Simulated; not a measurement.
CH7FSSi2

```xyz
12

C    -1.6646    1.2441    1.4396
S    -0.3707    0.1537    1.4368
Si   -0.2643   -0.4924   -0.6532
F    -1.2176   -1.7988   -0.8347
Si    1.9896   -0.9894   -1.1197
H    -1.6529    2.0618    0.7121
H    -2.0018    1.4903    2.4511
H     1.0572    0.5872    1.4315
H    -0.8556    0.6296   -1.4533
H     2.0607   -1.7356   -2.4192
H     2.5801   -1.8332   -0.0311
H     2.7656    0.2868   -1.2495
```

All numbers below come from UKS PBE-D4/6-31G* in the program.

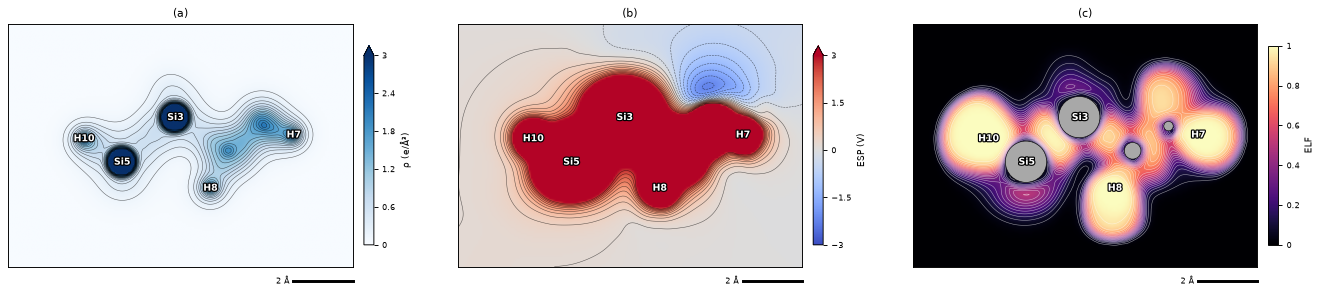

Figure 1. (a) electron density; (b) electrostatic potential; (c) electron localisation function on the plane of atoms Si3, Si5 and H10. Grey discs cover the atomic cores in the ELF map.

What do the fields say about this system?

Answer. The section cuts through Si and H sites. Si–Si (2.35 Å): ρ is about 0.62 e/Å³ halfway; the ELF peaks at about 1 between the atoms (a shared electron pair). Si–H (1.50 Å): the density is about 0.76 e/Å³ at the midpoint; the ELF climbs to about 1 towards the hydrogen, as it does in any bond to H. In this plane, outside the dense part of the molecule, the potential is most negative (−2.2 V) near C1, which lies off the plane.

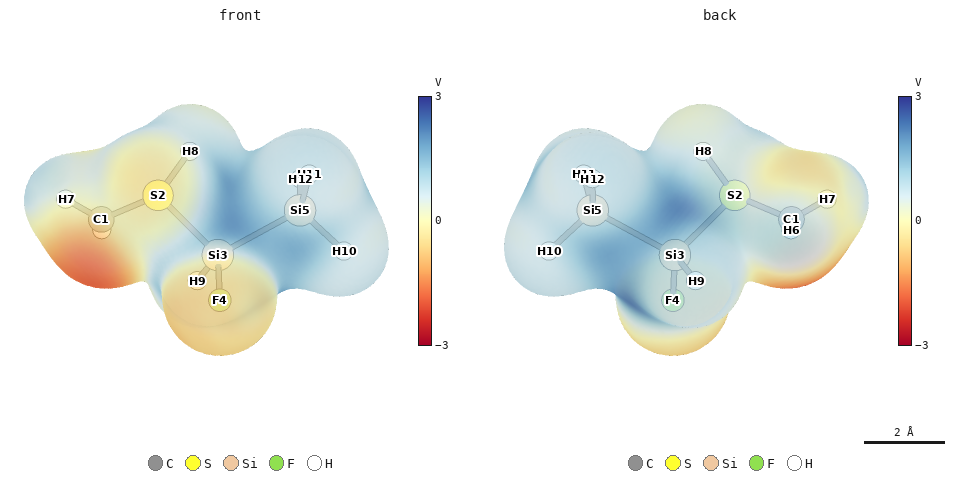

Figure 2. The molecular electrostatic potential painted on the density surface at 0.004 e/bohr³, seen from the front and from behind; the colour scale runs from red (negative) to blue (positive).

Which sites attract a positive test charge, and which a negative one?

Answer. A positive charge is drawn to the negative regions and a negative charge to the positive ones. The most negative region (about −1.9 V, or −44 kcal/mol for a unit charge) lies over C1, the most positive (about +2.2 V, or +51 kcal/mol for a unit charge) over Si3.

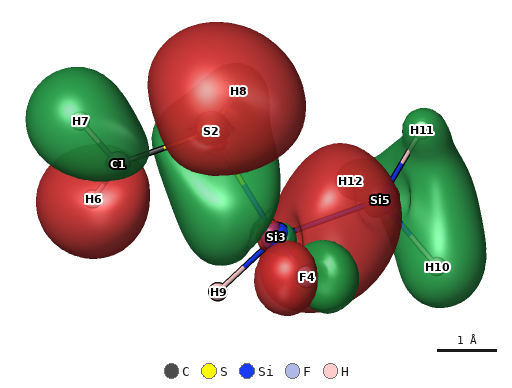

Figure 3. The HOMO−1 at ±0.06 Å⁻³ᐟ² (green and red are the two phases), seen at a tilt.

What is the character of this orbital?

Answer. It lies mainly on S2 (about 40 %), Si3 (about 15 %), Si5 (about 10 %) and C1 (about 10 %). Its energy is −7.28 eV.

Timing: the PBE-D4/6-31G* relaxation behind this (12 atoms in its input) took 41 s (wall time) on 2 threads of Intel Xeon Platinum 8559C (Emerald Rapids), with a peak memory of 0.28 GiB. Launch command: `dft run input.yaml --threads 2 --pin off --max-ram 3072MiB --backend cpu --events-out ev --progress --plain --runs-dir out`. The host was shared with other jobs. The program was a development build.
